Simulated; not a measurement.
**How fast states decay through TiZnI3F3**

Wanted: the relaxed cell of TiZnI3F3, its band edges and its decay constants. It is built by putting I for part of the F in the TiZnF6 structure of space group R-3, with the volume rescaled by atomic radii. The parent structure comes from the Materials Project.

Program: an electronic-structure code. Level of theory: PBE DFT, plane waves, PAW files, in the first sound run; inputs show where later runs differ. Results are calculated unless marked as measured.

The structure was built from a prototype and need not be the compound's stable phase.

## 1. The starting structure

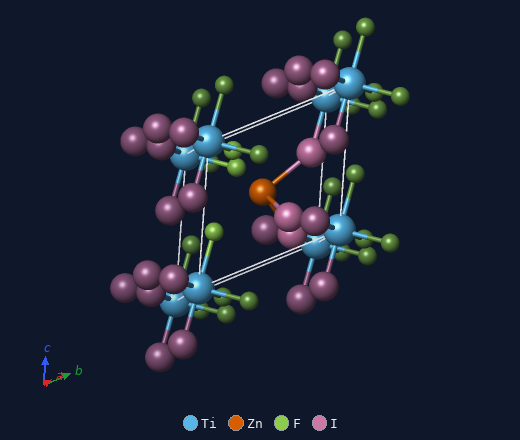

The cell as given, slightly off an axis (titanium blue, zinc orange, fluorine green, iodine pink). Some periodic images of atoms are drawn too.

## 2. Cell and atoms at rest

The substituted atoms don't fit the parent's cell, so cell and atoms relax together. A small smearing keeps the run stable in case the gap closes on the way.

input.yaml reads:

```yaml
crystal:
  lattice:
    - [3.0754776814, 1.7756278673, 5.4855251563]
    - [-3.0754776814, 1.7756278673, 5.4855251563]
    - [0.0, -3.5512557345, 5.4855251563]
  atoms:
    - { symbol: Ti, position: [0.0, 0.0, 0.0] }
    - { symbol: Zn, position: [0.5, 0.5, 0.5] }
    - { symbol: F, position: [0.75981143, 0.12432355, 0.35588418] }
    - { symbol: I, position: [0.35588418, 0.75981143, 0.12432355] }
    - { symbol: I, position: [0.87567645, 0.64411582, 0.24018857] }
    - { symbol: F, position: [0.64411582, 0.24018857, 0.87567645] }
    - { symbol: I, position: [0.24018857, 0.87567645, 0.64411582] }
    - { symbol: F, position: [0.12432355, 0.35588418, 0.75981143] }
kpoints:
  mp_grid: { grid: [4, 4, 4] }
scf:
  occupations: { method: gaussian, width: 0.03 }
hamiltonian:
  xc: pbe
output:
  forces: true
  stress: true
relax:
  f_tol: 0.02
  max_steps: 60
  cell: {}
```

Command:

```bash
dft run input.yaml --threads 2 --pin off --max-ram 4096MiB --backend cpu --events-out ev --progress --plain --runs-dir out
```

Numbers of over 12 decimals in the logs are rounded to 6 here.

What it wrote:

```text
Engine: dft, aarch64-unknown-linux-gnu
Pseudopotentials: kind: paw
Pseudopotential: Ti, paw, valence charge 12, recommended cutoff 420 eV (normal), Ti.paw
Pseudopotential: Zn, paw, valence charge 12, recommended cutoff 420 eV (normal), Zn.paw
Pseudopotential: F, paw, valence charge 7, recommended cutoff 420 eV (normal), F.paw
Pseudopotential: I, paw, valence charge 17, recommended cutoff 420 eV (normal), I.paw
Functional definition: PBE
  parameter kappa = 0.804
  parameter beta = 0.066725
  exchange = pbe_x(kappa = kappa, mu = beta*pi^2/3)
  correlation = pbe_c(beta = beta)
Crystal: 8 atoms, lattice volume = 179.736 Å³
Basis set: ecut = 420 eV, 3505 PW (Γ), exchange–correlation on 90×90×90 points (8 copies of the dense FFT grid, shifted against one another)
Bands: 58, of which v1, the nominal top of the filled ones, is band 48 counted from 1 (47 counted from 0)
Symmetry: 1 space group operations
Space group: P1 (ITA 1), of the structure as read, at distance tolerance 5.6e-5 Å
k-points: 36 of 64 (time reversal used)
Non-local potential: Ti, projectors of the file, l = 0: 3, l = 1: 2, l = 2: 3, l = 3: 1
Non-local potential: Zn, projectors of the file, l = 0: 2, l = 1: 2, l = 2: 3, l = 3: 1
Non-local potential: F, projectors of the file, l = 0: 2, l = 1: 2, l = 2: 1
Non-local potential: I, projectors of the file, l = 0: 2, l = 1: 2, l = 2: 2, l = 3: 2
PAW form: soft (Blöchl's): semilocal exchange-correlation on the pseudo side does not see the compensation charge
PAW one-centre angular grid: Ti, 590 points (default); XC on 64 Gauss nodes
PAW one-centre angular grid: Zn, 590 points (default); XC on 64 Gauss nodes
PAW one-centre angular grid: F, 110 points (default); XC on 64 Gauss nodes
PAW one-centre angular grid: I, 590 points (default); XC on 64 Gauss nodes
Initial density: superposition of atomic densities (neutral atoms: chi_scale 0, normalization atom), corrected by the library's trained network
Initial wavefunctions: pseudopotential atomic-orbital guess
Functional: x = pbe(κ = 0.804, μ = 0.219515), c = pbe(β = 0.066725)
SCF iter   1: F=—  HF=-30780.845308 eV  |F-HF|=—  |Δ(HF+E_count)|=         —  Δρ=6.16e-3  dr2=1.20e-1  ethr=1.77e-3  ⟨swp⟩=8.4  Hψ=9516  notcnv=0  defer=29
preconditioner: auto → Resta (q_TF=auto, 2.458 Å⁻¹)  ε∞=4.9  [insulator: Δε(μ)=1.123 eV  Ē_g=10.703 eV  σ=0.030 eV  W_gap=1.00  n_scr=52 (ndim 8)  ℏωp=21.1 eV  f_vac=0.159  D(μ)=0.00/eV (n_scr^D=0)  ε∞_Penn≈4.9]
SCF iter   2: F=—  HF=-30780.847464 eV  |F-HF|=—  |Δ(HF+E_count)|=   2.16e-3  Δρ=5.49e-3  dr2=8.97e-2  ethr=1.25e-4  ⟨swp⟩=3.7  Hψ=3967  notcnv=0  defer=146
SCF iter   3: F=—  HF=-30780.837303 eV  |F-HF|=—  |Δ(HF+E_count)|=   1.02e-2  Δρ=1.82e-3  dr2=5.82e-3  ethr=9.35e-5  ⟨swp⟩=3.0  Hψ=2296  notcnv=0  defer=146
SCF iter   4: F=—  HF=-30780.837188 eV  |F-HF|=—  |Δ(HF+E_count)|=   1.15e-4  Δρ=5.79e-4  dr2=8.67e-4  ethr=6.06e-6  ⟨swp⟩=2.4  Hψ=3083  notcnv=0  defer=146
SCF iter   5: F=—  HF=-30780.837183 eV  |F-HF|=—  |Δ(HF+E_count)|=   4.51e-6  Δρ=2.51e-4  dr2=1.40e-4  ethr=9.03e-7  ⟨swp⟩=2.0  Hψ=3071  notcnv=0  defer=146
SCF iter   6: F=—  HF=-30780.837222 eV  |F-HF|=—  |Δ(HF+E_count)|=   3.90e-5  Δρ=1.11e-4  dr2=3.18e-5  ethr=1.46e-7  ⟨swp⟩=2.0  Hψ=2902  notcnv=0  defer=146
SCF iter   7: F=—  HF=-30780.837263 eV  |F-HF|=—  |Δ(HF+E_count)|=   4.03e-5  Δρ=5.64e-5  dr2=5.41e-6  ethr=3.32e-8  ⟨swp⟩=2.0  Hψ=2783  notcnv=0  defer=146
SCF iter   8: F=—  HF=-30780.837265 eV  |F-HF|=—  |Δ(HF+E_count)|=   1.92e-6  Δρ=3.29e-5  dr2=1.58e-6  ethr=5.64e-9  ⟨swp⟩=2.0  Hψ=2965  notcnv=0  defer=146
SCF iter   9: F=—  HF=-30780.837265 eV  |F-HF|=—  |Δ(HF+E_count)|=   5.02e-7  Δρ=7.22e-6  dr2=1.27e-7  ethr=1.65e-9  ⟨swp⟩=2.0  Hψ=2911  notcnv=0  defer=146
SCF iter  10: F=-30780.837265 eV  HF=-30780.837265 eV  |F-HF|=1.08e-8  |Δ(HF+E_count)|=   1.80e-7  Δρ=2.58e-6  dr2=1.35e-8  ethr=1.04e-10  ⟨swp⟩=4.9  Hψ=6912  notcnv=0
SCF 1 converged in 10 iterations: F = -30780.837265 eV  dr2 = 1.35e-8
  greatest PAW one-centre occupation: 0.999 electrons in one spin orbital (limit 2), on the I atom at site 6 (counted from 0), in its partial waves of l = 2
relax step   1: F+E_penalty+E_count = -30780.83726528 eV  Δ(F+E_penalty+E_count) = +0.000e0 eV  max|allowed force component| = 1.063e1 eV/Å  Δτ_max = 0.0000 Å  P = +15.526 GPa  Ω = 179.736 Å³  (10 SCF iters, dr2 threshold 1.00e-7 eV, accepted)
Crystal: 8 atoms, lattice volume = 189.152 Å³
Basis set: ecut = 420 eV, 3711 PW (Γ), exchange–correlation on 90×90×90 points (8 copies of the dense FFT grid, shifted against one another)
Initial density: handed on by an earlier stage of this run
Initial wavefunctions: those handed on with the density
SCF iter   1: F=—  HF=-30785.503666 eV  |F-HF|=—  |Δ(HF+E_count)|=         —  Δρ=3.52e-2  dr2=4.37e0  ethr=3.10e-3  ⟨swp⟩=8.4  Hψ=8734  notcnv=0
preconditioner: auto → Resta (q_TF=auto, 2.437 Å⁻¹)  ε∞=4.7  [insulator: Δε(μ)=1.107 eV  Ē_g=10.749 eV  σ=0.030 eV  W_gap=1.00  n_scr=56 (ndim 8)  ℏωp=20.6 eV  f_vac=0.159  D(μ)=0.00/eV (n_scr^D=0)  ε∞_Penn≈4.7]
SCF iter   2: F=—  HF=-30785.212242 eV  |F-HF|=—  |Δ(HF+E_count)|=   2.91e-1  Δρ=4.36e-2  dr2=6.19e0  ethr=3.10e-3  ⟨swp⟩=3.4  Hψ=4011  notcnv=0  defer=144
preconditioner: auto → LDOS  [metal: Δε(μ)=0.020 eV  Ē_g=9.955 eV  σ=0.030 eV  W_gap=0.34  n_scr=56 (ndim 8)  ℏωp=20.6 eV  f_vac=0.160  D(μ)=5.89/eV (n_scr^D=52)  β→1.0]
SCF iter   3: F=—  HF=-30784.747342 eV  |F-HF|=—  |Δ(HF+E_count)|=   4.65e-1  Δρ=6.83e-3  dr2=6.01e-2  ethr=3.10e-3  ⟨swp⟩=3.0  Hψ=2794  notcnv=0  defer=144
SCF iter   4: F=—  HF=-30784.746261 eV  |F-HF|=—  |Δ(HF+E_count)|=   1.08e-3  Δρ=2.65e-3  dr2=1.25e-2  ethr=6.26e-5  ⟨swp⟩=3.0  Hψ=3971  notcnv=0  defer=144
SCF iter   5: F=—  HF=-30784.746190 eV  |F-HF|=—  |Δ(HF+E_count)|=   7.19e-5  Δρ=1.34e-3  dr2=4.25e-3  ethr=1.31e-5  ⟨swp⟩=3.0  Hψ=3888  notcnv=0  defer=144
SCF iter   6: F=—  HF=-30784.746252 eV  |F-HF|=—  |Δ(HF+E_count)|=   6.23e-5  Δρ=3.54e-4  dr2=1.81e-4  ethr=4.42e-6  ⟨swp⟩=2.0  Hψ=2684  notcnv=0  defer=144
SCF iter   7: F=—  HF=-30784.746294 eV  |F-HF|=—  |Δ(HF+E_count)|=   4.19e-5  Δρ=1.50e-4  dr2=5.25e-5  ethr=1.88e-7  ⟨swp⟩=2.0  Hψ=2952  notcnv=0  defer=144
SCF iter   8: F=—  HF=-30784.746293 eV  |F-HF|=—  |Δ(HF+E_count)|=   5.22e-7  Δρ=4.54e-5  dr2=4.56e-6  ethr=5.47e-8  ⟨swp⟩=2.8  Hψ=3034  notcnv=0  defer=144
SCF iter   9: F=-30784.746293 eV  HF=-30784.746293 eV  |F-HF|=9.23e-8  |Δ(HF+E_count)|=   5.22e-8  Δρ=1.30e-5  dr2=1.96e-7  ethr=8.33e-10  ⟨swp⟩=5.0  Hψ=8172  notcnv=0
SCF 2 converged in 9 iterations: F = -30784.746293 eV  dr2 = 1.96e-7
[...]
relax step  35: F+E_penalty+E_count = -30788.83625566 eV  Δ(F+E_penalty+E_count) = -7.125e-3 eV  max|allowed force component| = 3.123e-2 eV/Å  Δτ_max = 0.0376 Å  P = +0.065 GPa  Ω = 264.777 Å³  energy of the carried Pulay correction = -6.446e-2 eV  (8 SCF iters, dr2 threshold 2.92e-7 eV, accepted)
relax step  36: F+E_penalty+E_count = -30788.83722192 eV  Δ(F+E_penalty+E_count) = -9.663e-4 eV  max|allowed force component| = 7.048e-3 eV/Å  Δτ_max = 0.0112 Å  P = +0.001 GPa  Ω = 264.612 Å³  energy of the carried Pulay correction = -6.408e-2 eV  (8 SCF iters, dr2 threshold 6.10e-8 eV, accepted)
relax step  37: F+E_penalty+E_count = -30788.91910359 eV  Δ(F+E_penalty+E_count) = -8.188e-2 eV  max|allowed force component| = 9.780e-3 eV/Å  Δτ_max = 0.0000 Å  P = +0.300 GPa  Ω = 264.612 Å³  stress off target by 3.85e-1 GPa  SCF on the basis re-selected at this cell (its energy is not comparable with the rows above)  (12 SCF iters)
relax step  38: F+E_penalty+E_count = -30788.92237434 eV  Δ(F+E_penalty+E_count) = -3.271e-3 eV  max|allowed force component| = 2.256e-2 eV/Å  Δτ_max = 0.0422 Å  P = +0.095 GPa  Ω = 273.862 Å³  energy of the carried Pulay correction = -1.024e-2 eV  (9 SCF iters, dr2 threshold 3.71e-7 eV, accepted)
relax step  39: F+E_penalty+E_count = -30788.91747592 eV  Δ(F+E_penalty+E_count) = +4.898e-3 eV  max|allowed force component| = 2.207e-2 eV/Å  Δτ_max = 0.0180 Å  P = -0.015 GPa  Ω = 278.886 Å³  energy of the carried Pulay correction = -1.721e-2 eV  (9 SCF iters, dr2 threshold 5.65e-8 eV, accepted)
relax step  40: F+E_penalty+E_count = -30788.91710735 eV  Δ(F+E_penalty+E_count) = +3.686e-4 eV  max|allowed force component| = 4.864e-3 eV/Å  Δτ_max = 0.0038 Å  P = +0.004 GPa  Ω = 279.184 Å³  energy of the carried Pulay correction = -1.765e-2 eV  (7 SCF iters, dr2 threshold 3.04e-8 eV, accepted)
relax step  41: F+E_penalty+E_count = -30788.93783498 eV  Δ(F+E_penalty+E_count) = -2.073e-2 eV  max|allowed force component| = 6.495e-3 eV/Å  Δτ_max = 0.0000 Å  P = +0.041 GPa  Ω = 279.184 Å³  stress off target by 1.14e-1 GPa  SCF on the basis re-selected at this cell (its energy is not comparable with the rows above)  (10 SCF iters)
relax step  42: F+E_penalty+E_count = -30788.93703735 eV  Δ(F+E_penalty+E_count) = +7.976e-4 eV  max|allowed force component| = 3.303e-3 eV/Å  Δτ_max = 0.0166 Å  P = +0.013 GPa  Ω = 281.562 Å³  energy of the carried Pulay correction = -2.238e-3 eV  (9 SCF iters, dr2 threshold 3.22e-8 eV, accepted)
relax step  43: F+E_penalty+E_count = -30788.93517064 eV  Δ(F+E_penalty+E_count) = +1.867e-3 eV  max|allowed force component| = 5.892e-3 eV/Å  Δτ_max = 0.0199 Å  P = -0.002 GPa  Ω = 283.838 Å³  energy of the carried Pulay correction = -4.541e-3 eV  (13 SCF iters, accepted)
iter 1 solved again at ethr=6.20e-7 eV; its pass at ethr=3.10e-3 eV (dr2=5.95e-4 eV) is discarded
SCF iter   1: F=—  HF=-30788.925835 eV  |F-HF|=—  |Δ(HF+E_count)|=         —  Δρ=3.58e-4  dr2=2.58e-5  ethr=6.20e-7  ⟨swp⟩=3.9  Hψ=14438  notcnv=0
preconditioner: auto → Resta (q_TF=auto, 2.277 Å⁻¹)  ε∞=4.4  [insulator: Δε(μ)=1.753 eV  Ē_g=8.668 eV  σ=0.030 eV  W_gap=1.00  n_scr=58 (ndim 8)  ℏωp=15.9 eV  f_vac=0.337  D(μ)=0.00/eV (n_scr^D=0)  ε∞_Penn≈4.4]
SCF iter   2: F=—  HF=-30788.935689 eV  |F-HF|=—  |Δ(HF+E_count)|=   9.85e-3  Δρ=1.80e-4  dr2=3.93e-6  ethr=2.69e-8  ⟨swp⟩=3.3  Hψ=4037  notcnv=0
SCF iter   3: F=—  HF=-30788.939858 eV  |F-HF|=—  |Δ(HF+E_count)|=   4.17e-3  Δρ=5.96e-5  dr2=2.81e-6  ethr=4.09e-9  ⟨swp⟩=3.5  Hψ=4511  notcnv=0
SCF iter   4: F=—  HF=-30788.940290 eV  |F-HF|=—  |Δ(HF+E_count)|=   4.31e-4  Δρ=2.97e-5  dr2=1.34e-6  ethr=2.92e-9  ⟨swp⟩=2.4  Hψ=3489  notcnv=0
SCF iter   5: F=—  HF=-30788.940418 eV  |F-HF|=—  |Δ(HF+E_count)|=   1.28e-4  Δρ=1.33e-5  dr2=4.29e-7  ethr=1.39e-9  ⟨swp⟩=2.0  Hψ=2940  notcnv=0
SCF iter   6: F=—  HF=-30788.940438 eV  |F-HF|=—  |Δ(HF+E_count)|=   2.04e-5  Δρ=4.91e-6  dr2=1.14e-7  ethr=4.47e-10  ⟨swp⟩=2.0  Hψ=2916  notcnv=0
SCF iter   7: F=—  HF=-30788.940440 eV  |F-HF|=—  |Δ(HF+E_count)|=   1.71e-6  Δρ=1.64e-6  dr2=1.90e-8  ethr=1.19e-10  ⟨swp⟩=2.0  Hψ=2915  notcnv=0
SCF iter   8: F=—  HF=-30788.940440 eV  |F-HF|=—  |Δ(HF+E_count)|=   1.78e-7  Δρ=6.74e-7  dr2=1.68e-9  ethr=1.98e-11  ⟨swp⟩=2.0  Hψ=2736  notcnv=0
SCF iter   9: F=—  HF=-30788.940440 eV  |F-HF|=—  |Δ(HF+E_count)|=  2.18e-11  Δρ=2.16e-7  dr2=2.10e-10  ethr=1.75e-12  ⟨swp⟩=2.0  Hψ=3221  notcnv=0
SCF iter  10: F=-30788.940440 eV  HF=-30788.940440 eV  |F-HF|=2.18e-11  |Δ(HF+E_count)|=  1.24e-10  Δρ=1.41e-7  dr2=6.01e-11  ethr=1.00e-12  ⟨swp⟩=4.6  Hψ=6956  notcnv=0
SCF 44 converged in 10 iterations: F = -30788.940440 eV  dr2 = 6.01e-11
relax step  44: F+E_penalty+E_count = -30788.94044035 eV  Δ(F+E_penalty+E_count) = -5.270e-3 eV  max|allowed force component| = 5.808e-3 eV/Å  Δτ_max = 0.0000 Å  P = +0.008 GPa  Ω = 283.838 Å³  stress off target by 4.41e-2 GPa  SCF on the basis re-selected at this cell (its energy is not comparable with the rows above)  (10 SCF iters)
basis re-selected at this cell: Δ(F+E_penalty+E_count) = -5.270e-3 eV, ΔP = +0.010 GPa vs the last step (what re-selecting the basis moved, of the pressure what is left beyond the Pulay correction that the steps carried, after the strain that the cell walked since its last selection, with what the two solves' SCF thresholds leave and, on support functions, any second-order correction that the steps lacked; it is no m [...]
SCF converged after 10 iterations
Free energy (F): -30788.940440 eV
Harris-Foulkes:  -30788.940440 eV  (|F-HF|=2.18e-11)
Internal energy: -30788.940440 eV  (E = F + TS)
E sigma→0 (E₀):  -30788.940440 eV
Fermi energy:    2.247525 eV
--- Per-component energies (eV) ---
  E_band       = -1880.018696
  E_kinetic    = 1580.522323
  E_local      = -14428.196827  (includes V_loc(G=0)·N_el)
  E_nonlocal   = 565.861664
  E_hartree    = 6637.686364
  E_xc         = -854.129762
  E_vxc        = -860.696981  (∫ρ·V_xc dr)
  E_paw        = -17923.692812  (= ΣΔE_a)
  E_vpaw       = -2012.887895  (= ΣTr[D̂ρ^β])
  E_aug_tail   = 0.005804  (compensation charges beyond the density's cutoff)
  E_ewald      = -6366.997195
  E_smearing   = -0.000000  (= −TS)
  E_closure    = -0.000000  (closes the sum)
  Σ components = -30788.940440   (vs F -30788.940440, Δ=0.00e0)
--- Forces (eV/Å), atoms counted from 1 ---
  atom   1  Ti     0.00139743    -0.00332614     0.00172452
  atom   2  Zn    -0.00022563     0.00047886     0.00103726
  atom   3  F      0.00073712    -0.00015053    -0.00063818
  atom   4  I     -0.00395838     0.00170774    -0.00580832
  atom   5  I      0.00251013    -0.00186905     0.00121756
  atom   6  F     -0.00534062     0.00138957    -0.00009398
  atom   7  I      0.00252715     0.00175146     0.00353564
  atom   8  F      0.00235566     0.00001849    -0.00097447
  max |Σ_I F_I| component: 2.87e-6 eV/Å
--- Stress (GPa, compression-positive) ---
        0.030366      -0.022122      -0.009179
       -0.022122       0.004658      -0.000746
       -0.009179      -0.000746      -0.012521
  P = ⅓ Tr σ = 0.0075 GPa (0.075 kbar)
--- Relaxed structure (40 steps of the walk, 37 accepted, 4 SCFs on fresh bases) ---
  F+E_penalty+E_count = -30788.94044035 eV   max|allowed force component| = 5.808e-3 eV/Å   (the final SCF, on the basis selected at the relaxed cell)
  cell:  # Å, volume = 283.8383 Å³
    - [3.584407, 2.162602, 6.012248]
    - [-3.804483, 2.191874, 6.126159]
    - [-0.084687, -4.174730, 6.011021]
  atoms:
    - { symbol: Ti, position: [-0.014739, 0.046700, -0.019014] }
    - { symbol: Zn, position: [0.410915, 0.763166, 0.416828] }
    - { symbol: F, position: [0.948576, 0.171736, 0.151808] }
    - { symbol: I, position: [0.401330, 0.718099, 0.098518] }
    - { symbol: I, position: [0.780767, 0.731149, 0.405072] }
    - { symbol: F, position: [0.723216, 0.176572, 0.938718] }
    - { symbol: I, position: [0.089405, 0.724140, 0.790057] }
    - { symbol: F, position: [0.160529, 0.168439, 0.718012] }
```

Elapsed: 17 min, on 2 threads of Arm Neoverse V1, shared host; peak memory 0.83 GiB; 34 min of CPU time.

Relaxation path (22 of 44):

```csv
step,energy less that of the first step (eV),largest force component (eV/Å),pressure (GPa),volume (Å³)
1,0.0000,10.6296,15.53,179.74
3,-5.3468,2.5557,1.63,189.62
5,-5.7276,3.7969,6.09,195.09
7,-6.4486,0.5574,0.08,200.59
9,-6.8894,0.8237,0.62,208.59
11,-7.1381,0.2204,-0.06,212.37
13,-7.1878,0.3158,0.22,212.18
15,-7.2404,0.1404,-0.07,213.63
17,-7.3035,0.3722,-0.07,216.51
19,-7.4160,0.3929,0.42,222.91
21,-7.4556,0.6288,0.61,229.00
24,-7.5506,0.0772,0.25,229.73
26,-7.5602,0.0661,-0.10,231.25
28,-7.5652,0.0384,0.06,230.78
30,-7.5673,0.0353,-0.03,230.96
32*,-7.8709,0.0474,1.93,230.89
34,-7.9919,0.0684,-0.13,265.52
36,-8.0000,0.0070,0.00,264.61
38,-8.0851,0.0226,0.10,273.86
40,-8.0798,0.0049,0.00,279.18
42,-8.0998,0.0033,0.01,281.56
44*,-8.1032,0.0058,0.01,283.84
```

Relaxation steps marked * repeat the geometry before them on a plane-wave basis chosen anew for their cell, so energy and pressure can jump there. Other such steps can lie between the rows shown. Relaxation steps 5, 21, 27 were tried and not accepted.

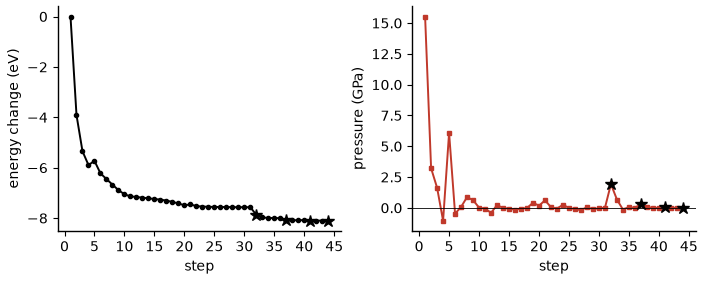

Energy and pressure along the relaxation. Stars mark steps on a basis chosen anew.

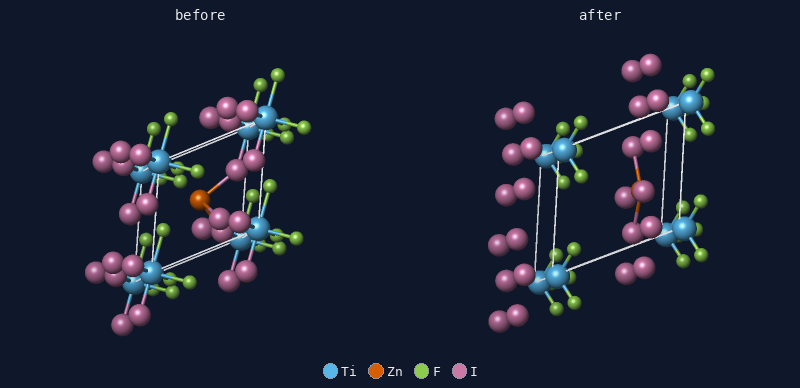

The structure before and after the relaxation, drawn at the same scale. Bonds to atoms that aren't drawn are left out.

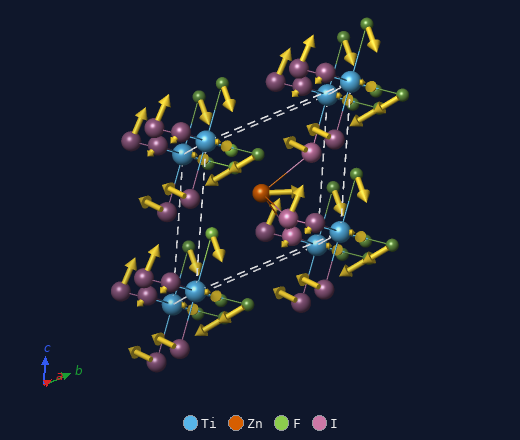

Displacements in the relaxation, scaled, measured against the changing cell; the longest in the cell stands for 1.61 Å. Some periodic images of atoms are drawn too.

```csv
cell as run,before,after,change
a (Å),6.535,7.326,+12.1 %
b (Å),6.535,7.537,+15.3 %
c (Å),6.535,7.319,+12.0 %
α (°),56.15,59.50,+6.0 %
β (°),56.15,60.00,+6.9 %
γ (°),56.15,59.61,+6.2 %
volume (Å³/atom),22.47,35.48,+57.9 %
```

The atoms that moved most (Å, as changes of fractional coordinates times the final cell):

```csv
atom,dx,dy,dz,length
Zn2,-1.313,0.731,0.577,1.610
I7,0.024,-1.267,-0.958,1.589
F3,0.514,1.364,0.199,1.471
F8,0.846,-0.158,-1.182,1.462
I5,-0.685,-0.703,0.954,1.369
F6,0.520,-0.232,0.465,0.735
I4,0.324,0.115,-0.137,0.370
Ti1,-0.229,0.150,0.083,0.286
```

Final coordinates:

```cif
data_structure
_symmetry_space_group_name_H-M 'P 1'
_symmetry_Int_Tables_number 1
_cell_length_a 7.3261
_cell_length_b 7.5371
_cell_length_c 7.3190
_cell_angle_alpha 59.502
_cell_angle_beta 60.003
_cell_angle_gamma 59.608
_cell_volume 283.84
loop_
_atom_site_label
_atom_site_type_symbol
_atom_site_fract_x
_atom_site_fract_y
_atom_site_fract_z
_atom_site_occupancy
Ti1 Ti 0.98526 0.04670 0.98099 1
Zn2 Zn 0.41092 0.76317 0.41683 1
F3 F 0.94858 0.17174 0.15181 1
I4 I 0.40133 0.71810 0.09852 1
I5 I 0.78077 0.73115 0.40507 1
F6 F 0.72322 0.17657 0.93872 1
I7 I 0.08941 0.72414 0.79006 1
F8 F 0.16053 0.16844 0.71801 1
```

Numbers from this step:

- free energy: -30788.9404 eV
- Fermi energy: 2.248 eV
- pressure: 0.007501 GPa

The largest force component on a free atom ends at 0.0058 eV/Å.

[end of part 1 of 2]

[Logs are printed without paths, hosts, clocks, repeated set-up lines and the standing remarks that a program may print on its own settings, such as how far it seeks lower states.]

[Hosts, paths, dates, database ids (printed as entryN), source tags and the programs' standing remarks are cut or masked in the printed files.]
